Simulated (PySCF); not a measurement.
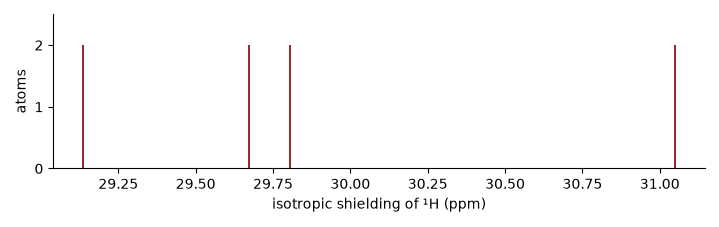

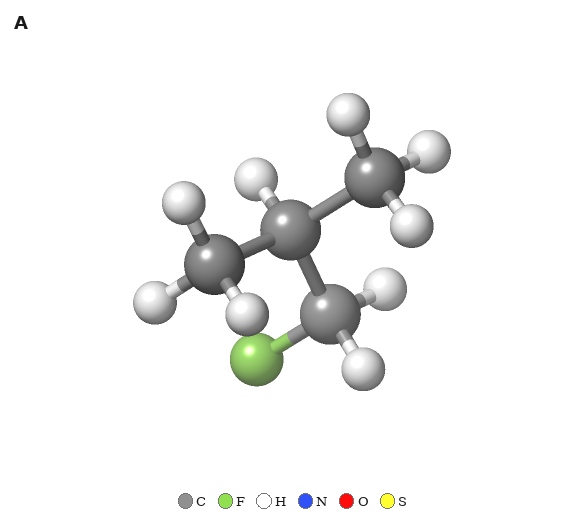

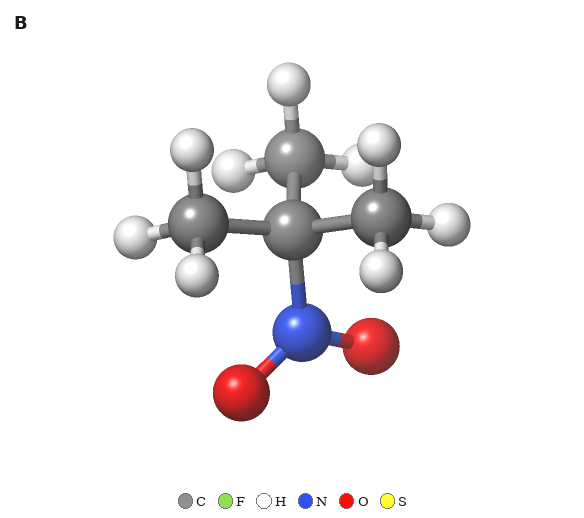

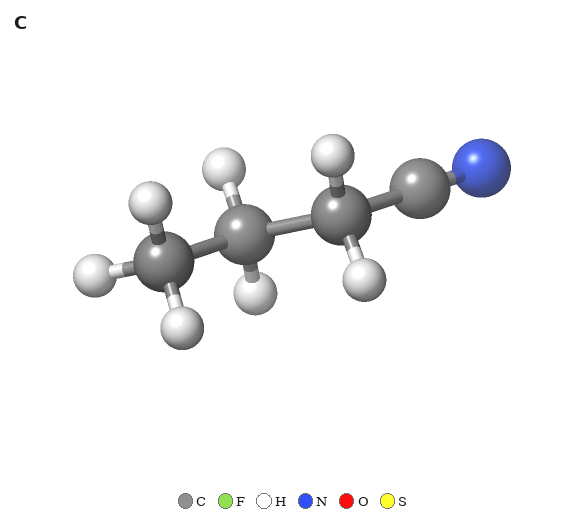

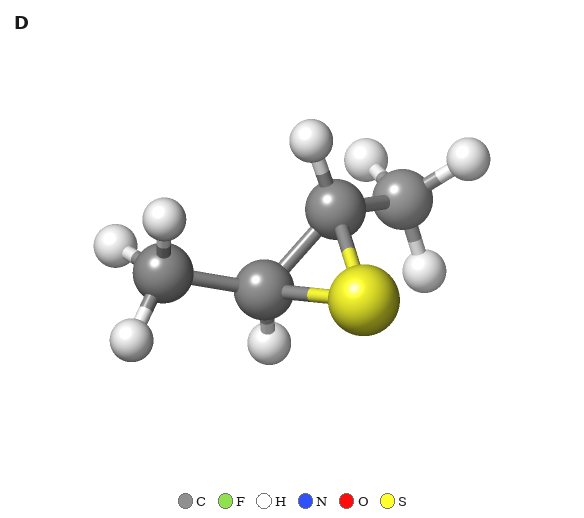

The sticks are computed shieldings of one of the molecules, for one fixed geometry (PBE0-D3(BJ)/def2-TZVP) without averaging over rotations. Low shielding means a high chemical shift. Method: GIAO KT3/pcSseg-2 NMR shielding, non-relativistic, gas phase (PySCF 2.14.0).

### Match the spectrum to a structure.

D, `C[C@@H]1S[C@H]1C`. Its 8 H atoms give lines at 29.14 (2 atoms), 29.67 (2 atoms), 29.81 (2 atoms), 31.05 (2 atoms) ppm.

Run times: 4 timed runs behind this (KT3/pcSseg-2 NMR shielding; inputs of 12 to 16 atoms) took 42 s to 1.8 min of wall time each, on one thread of Arm Neoverse V1. The hosts were shared, so the times are rough.
